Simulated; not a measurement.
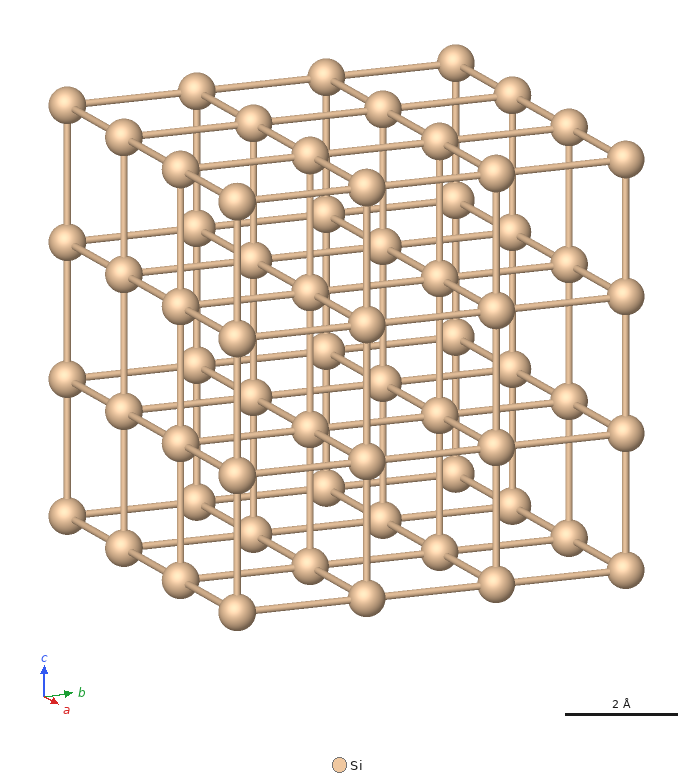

The structure (ball-and-stick view of the cell of the calculation, repeated 3 × 3 × 3, seen slightly off an axis). An atom can appear more than once, as a periodic image.

**Si: single-point calculation**

- system: Si (Pm-3m, 1 atom in the cell)
- method: DFT, PBE, all-electron LAPW

### Input
```yaml
crystal:
  lattice:
    - [2.5323493578, 0.0, 0.0]
    - [0.0, 2.5323493578, 0.0]
    - [0.0, 0.0, 2.5323493578]
  atoms:
    - { symbol: Xx, position: [0.0, 0.0, 0.0] }
kpoints:
  mp_grid: { grid: [14, 14, 14] }
  band_path:
    path:
      - [0.0, 0.0, 0.0]
      - [0.0, 0.5, 0.0]
      - [0.5, 0.5, 0.0]
      - [0.0, 0.0, 0.0]
      - [0.5, 0.5, 0.5]
      - [0.0, 0.5, 0.0]
      - [0.5, 0.5, 0.5]
      - [0.5, 0.5, 0.0]
    npoints: 5
scf:
  occupations: { method: fermi_dirac, width: 0.03 }
  max_iter: 80
hamiltonian:
  xc: pbe
  pseudopotentials:
    kind: all_electron
    lapw: { basis_error: 0.00025 }
    relativity: none
output:
  forces: true
  stress: true
  eigenvalues: true
```

Command:
```bash
dft run input.yaml --threads 1 --pin off --max-ram 2048MiB --backend cpu --events-out ev --progress --plain --runs-dir out
```

### The program's output
```
Error: YAML parse error: error: line 7 column 17: `Xx` is not an element symbol (H … Og, case-exact)
 --> <input>:7:17
  |
5 |     - [0.0, 0.0, 2.5323493578]
6 |   atoms:
7 |     - { symbol: Xx, position: [0.0, 0.0, 0.0] }
  |                 ^ `Xx` is not an element symbol (H … Og, case-exact)
8 | kpoints:
9 |   mp_grid: { grid: [14, 14, 14] }
  |
```

### Outcome

- outcome: refused by the program
- space group (tolerance 0.01 Å): Pm-3m (221)
- hardware: 1 thread of Arm Neoverse V2, 24 GiB of memory available, shared host

This input holds a deliberate fault: an unknown element (`crystal.atoms[0].symbol`). The program refused the input: “YAML parse error: error: line 7 column 17: `Xx` is not an element symbol (H … Og, case-exact) --> <input>:7:17 | 5 | - [0.0, 0.0, 2.5323493578] 6 | atoms: 7 | - { symbol: Xx, position: [0.0, 0.0, 0.0] } | ^ `Xx` is not an element symbol (H … Og, case-exact) 8 | kpoints: 9 | mp_grid: { grid: [14, 14, 14] } |”

The run behind this lasted 0.02 s of wall time on one thread of Arm Neoverse V2. The machine was shared, and the program was a development build.
